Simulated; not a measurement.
Single-point calculation, with input and output: Sn₂Ir

- system: Sn₂Ir (Fm-3m, 3 atoms in the cell)
- method: DFT, PBE, plane waves, norm-conserving potentials, no spin polarisation

Figures and captions count atoms from 1; the log counts them from 0 in places.

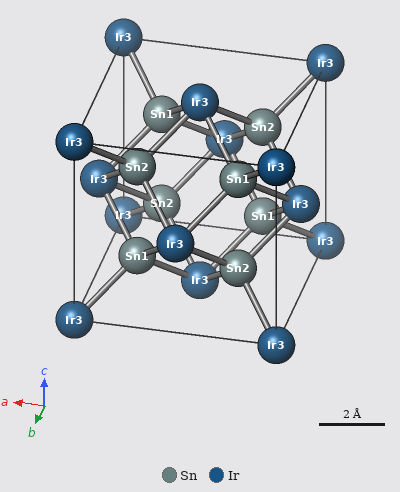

The structure (ball-and-stick view of the cell 4 times as large as that of the calculation, set on its symmetry axes, seen at an oblique angle; atoms are numbered from 1 in the order of the input). Near neighbours in the crystal (not all of them lie inside the picture): Sn has 4 Ir at 2.79 Å; Ir has 8 Sn at 2.79 Å.

## The input
```yaml
crystal:
  lattice:
    - [0.0, 3.2174736525, 3.2174736525]
    - [3.2174736525, 0.0, 3.2174736525]
    - [3.2174736525, 3.2174736525, 0.0]
  atoms:
    - { symbol: Sn, position: [0.25, 0.25, 0.25] }
    - { symbol: Sn, position: [0.75, 0.75, 0.75] }
    - { symbol: Ir, position: [0.0, 0.0, 0.0] }
kpoints:
  mp_grid: { grid: [10, 10, 10] }
scf:
  occupations: { method: fermi_dirac, width: 0.05 }
  mixing: { algorithm: broyden, beta: 0.9 }
hamiltonian:
  xc: pbe
  pseudopotentials: { kind: nc }
output:
  forces: true
  stress: true
  eigenvalues: true
accuracy: low
basis:
  ecutwfc: "33.1 Ry"
```

Run on 2 threads of Arm Neoverse V2, 24 GiB of memory available, shared host.

Command:
```bash
dft run input.yaml --threads 2 --pin off --max-ram 6144MiB --backend cpu --events-out ev --progress --plain --runs-dir out
```

## Log
```
Warning: basis.ecutwfc = 450.3484423711014 eV is below the records' recommended 979.609905 eV, and the density's cutoff is lower with it unless basis.ecutrho_ratio is high enough to keep the records' density cutoff: compare with a run at a higher cutoff
settings of this run that can trade accuracy for cost: basis.ecutrho_ratio < 4; accuracy: low. Do not mix this run's numbers with those of runs without the same settings; the input reference describes each key
Engine: dft, aarch64-unknown-linux-gnu
Pseudopotentials: kind: nc
Pseudopotential: Sn, nc, valence charge 14, recommended cutoff 979.609905 eV (normal), Sn.nc.paw
Pseudopotential: Ir, nc, valence charge 17, recommended cutoff 925.187132 eV (normal), Ir.nc.paw
Functional definition: PBE
  parameter kappa = 0.804
  parameter beta = 0.06672455060314922
  exchange = pbe_x(kappa = kappa, mu = beta*pi^2/3)
  correlation = pbe_c(beta = beta)
Crystal: 3 atoms, lattice volume = 66.615 Å³
Basis set: ecut = 450.3484423711014 eV, 1459 PW (Γ), exchange–correlation on 60×60×60 points (8 copies of the dense FFT grid, shifted against one another)
Bands: 27, of which v1, the nominal top of the filled ones, is band 23 counted from 1 (22 counted from 0)
Symmetry: 48 space group operations
Space group: Fm-3m (ITA 225), of the structure as read, at distance tolerance 4.1e-5 Å
k-points: 47 of 1000
Non-local potential: Sn, projectors of the file, l = 0: 3, l = 1: 3, l = 2: 2, l = 3: 2
Non-local potential: Ir, projectors of the file, l = 0: 2, l = 1: 2, l = 2: 2, l = 3: 2
Initial density: superposition of atomic densities (chi_scale 0.1, normalization cell, long waves kept (reshape's long-wave potential 0.00 eV rms))
Initial wavefunctions: pseudopotential atomic-orbital guess
Functional: x = pbe(κ = 0.804, μ = 0.2195149727645171), c = pbe(β = 0.06672455060314922)
SCF iter   1: F=—  HF=-7931.597726 eV  |F-HF|=—  |Δ(HF+E_count)|=         —  Δρ=2.26e-1  dr2=1.24e1  ethr=3.10e-3  ⟨swp⟩=13.1  Hψ=9889  notcnv=0
preconditioner: auto → LDOS  [metal: Δε(μ)=0.009 eV  Ē_g=14.839 eV  σ=0.050 eV  W_gap=0.04  n_scr=14 (ndim 8)  ℏωp=27.7 eV  f_vac=0.011  D(μ)=1.47/eV (n_scr^D=14)  β=0.9 kept]
SCF iter   2: F=—  HF=-7926.270045 eV  |F-HF|=—  |Δ(HF+E_count)|=    5.33e0  Δρ=4.46e-2  dr2=3.27e-1  ethr=3.10e-3  ⟨swp⟩=5.3  Hψ=4082  notcnv=0  defer=7  κ⁻¹=1.0e0(r=1)
SCF iter   3: F=—  HF=-7926.198235 eV  |F-HF|=—  |Δ(HF+E_count)|=   7.18e-2  Δρ=7.77e-3  dr2=1.87e-2  ethr=7.27e-4  ⟨swp⟩=4.6  Hψ=3023  notcnv=0  defer=7  κ⁻¹=2.7e-2(r=2)
SCF iter   4: F=—  HF=-7926.193968 eV  |F-HF|=—  |Δ(HF+E_count)|=   4.27e-3  Δρ=1.20e-3  dr2=7.34e-4  ethr=4.16e-5  ⟨swp⟩=4.3  Hψ=3151  notcnv=0  defer=7  κ⁻¹=8.9e-4(r=3)
SCF iter   5: F=—  HF=-7926.193849 eV  |F-HF|=—  |Δ(HF+E_count)|=   1.19e-4  Δρ=1.65e-4  dr2=1.09e-5  ethr=1.63e-6  ⟨swp⟩=4.3  Hψ=2910  notcnv=0  defer=7  κ⁻¹=1.4e-5(r=4)
SCF iter   6: F=—  HF=-7926.193848 eV  |F-HF|=—  |Δ(HF+E_count)|=   1.61e-6  Δρ=3.22e-5  dr2=5.48e-7  ethr=2.42e-8  ⟨swp⟩=4.3  Hψ=2949  notcnv=0  defer=7  κ⁻¹=1.3e-7(r=5)
SCF iter   7: F=-7926.193848 eV  HF=-7926.193848 eV  |F-HF|=1.09e-9  |Δ(HF+E_count)|=   7.16e-8  Δρ=1.81e-6  dr2=1.96e-9  ethr=2.22e-10  ⟨swp⟩=13.8  Hψ=9451  notcnv=0
SCF 1 converged in 7 iterations: F = -7926.193848 eV  dr2 = 1.96e-9
```

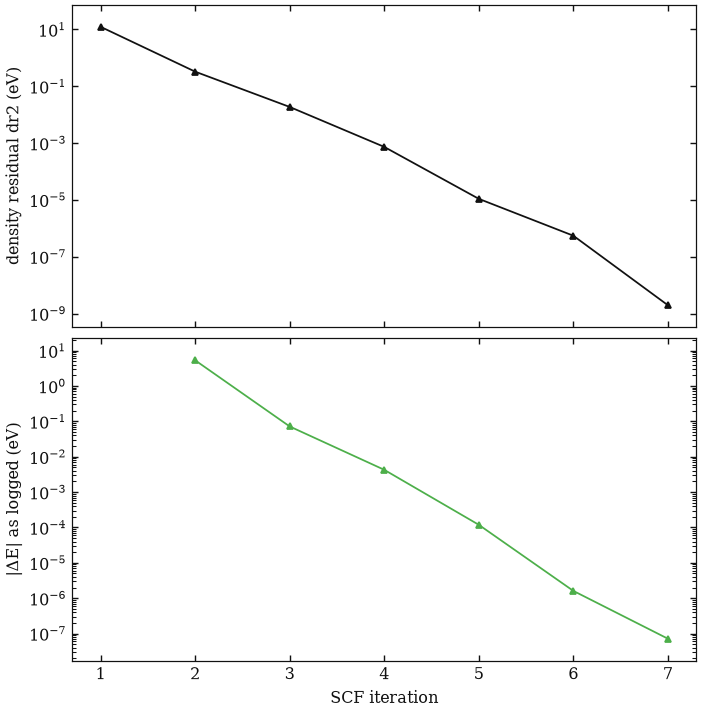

Convergence of the self-consistent field: density residual dr2 and size of the energy change against the SCF iteration. The residual falls at every step.

```
SCF converged after 7 iterations
Stability not checked: this state was not tested for a lower state beside it, because the mixer in use, unlike msr1, does not test its closes by its own steps (another_mixer; see scf.mixing.algorithm and scf.lower_state_search)
Free energy (F): -7926.193848 eV
Harris-Foulkes:  -7926.193848 eV  (|F-HF|=1.09e-9)
Internal energy: -7926.183722 eV  (E = F + TS)
E sigma→0 (E₀):  -7926.188785 eV
Entropy (-TS):   -0.010126 eV (-3.375 meV/atom)
Fermi energy:    14.162590 eV
--- Per-component energies (eV) ---
  E_band       = -311.549176
  E_kinetic    = 3441.181245
  E_local      = -3824.766637  (includes V_loc(G=0)·N_el)
  E_nonlocal   = -1913.314336
  E_hartree    = 1559.383494
  E_xc         = -2363.113874
  E_vxc        = -1133.414112  (∫ρ·V_xc dr)
  E_ewald      = -4825.553613
  E_smearing   = -0.010126  (= −TS)
  E_closure    = 0.000000  (closes the sum)
  Σ components = -7926.193848   (vs F -7926.193848, Δ=0.00e0)
--- Forces (eV/Å), atoms counted from 1 ---
  atom   1  Sn    -0.00000000    -0.00000000    -0.00000000
  atom   2  Sn    -0.00000000     0.00000000     0.00000000
  atom   3  Ir    -0.00000000     0.00000000     0.00000000
  max |Σ_I F_I| component: 4.63e-17 eV/Å
--- Stress (GPa, compression-positive) ---
        3.221701       0.000000       0.000000
        0.000000       3.221701       0.000000
        0.000000      -0.000000       3.221701
  P = ⅓ Tr σ = 3.2217 GPa (32.217 kbar)
--- Band table (eV; the first three rows and the last of 47) ---
  k-point 0: bands = ["-77.0728", "-34.2823", "-34.2823", "-34.2823", "-7.2762", "-7.2762", "-6.5185", "-6.5185", "-6.5185", "-6.4976", "-6.4976", "-6.4976", "-5.9680", "-5.9680", "2.8448", "10.0223", "10.0223", "10.0223", "11.1118", "12.2191", "12.2191", "17.6249", "17.6249", "17.6249", "17.9146", "17.9146", "17.9146"]
  k-point 1: bands = ["-77.0326", "-34.2809", "-34.2808", "-34.2808", "-7.2541", "-7.2541", "-6.4895", "-6.4895", "-6.4803", "-6.1579", "-6.1285", "-6.1285", "-5.4318", "-5.4318", "2.9641", "9.3356", "10.0911", "10.0911", "11.8727", "12.1828", "12.1828", "16.1052", "16.9994", "16.9994", "18.0087", "18.1490", "18.1490"]
  k-point 2: bands = ["-77.0180", "-34.2810", "-34.2805", "-34.2805", "-6.9215", "-6.9215", "-6.3797", "-6.3797", "-6.3577", "-6.2992", "-6.1032", "-6.1032", "-5.4850", "-5.4850", "3.3096", "8.3741", "10.2558", "10.2558", "12.1096", "12.1096", "12.9081", "14.4614", "16.1195", "16.1195", "17.4417", "18.2140", "18.2140"]
  k-point 46: bands = ["-77.0400", "-34.2831", "-34.2823", "-34.2821", "-6.8385", "-6.6745", "-6.5056", "-6.4218", "-6.4102", "-6.3824", "-6.3526", "-6.2938", "-6.0073", "-5.8133", "6.1846", "6.5606", "8.7379", "9.8398", "11.7827", "11.8675", "11.8824", "12.3656", "13.3905", "16.4840", "18.1564", "19.2038", "20.9538"]
settings of this run that can trade accuracy for cost: basis.ecutrho_ratio < 4; accuracy: low. Do not mix this run's numbers with those of runs without the same settings; the input reference describes each key
```

## Summary

| quantity | value |
| --- | --- |
| outcome | converged |
| space group (tolerance 0.01 Å) | Fm-3m (225) |
| electrons treated | 45 |
| free energy | −7926.1938 eV |
| Fermi energy | 14.163 eV |
| pressure | 3.22 GPa |
| largest force (length of the vector) | under 0.001 eV/Å |
| wall time | 6.7 s (CPU time 13 s) |
| peak memory | 0.32 GiB |

Settings chosen away from the usual ones: accuracy = "low", basis.ecutwfc = "33.1 Ry", scf.mixing.algorithm = "broyden", scf.mixing.beta = 0.9. These settings are looser than, or depart from, a standard set-up, so the numbers are not reference values for this system. Warnings of the run: the cutoff is below the recommended one. The input asks for low accuracy. Spin–orbit coupling is left out, which matters for Ir.
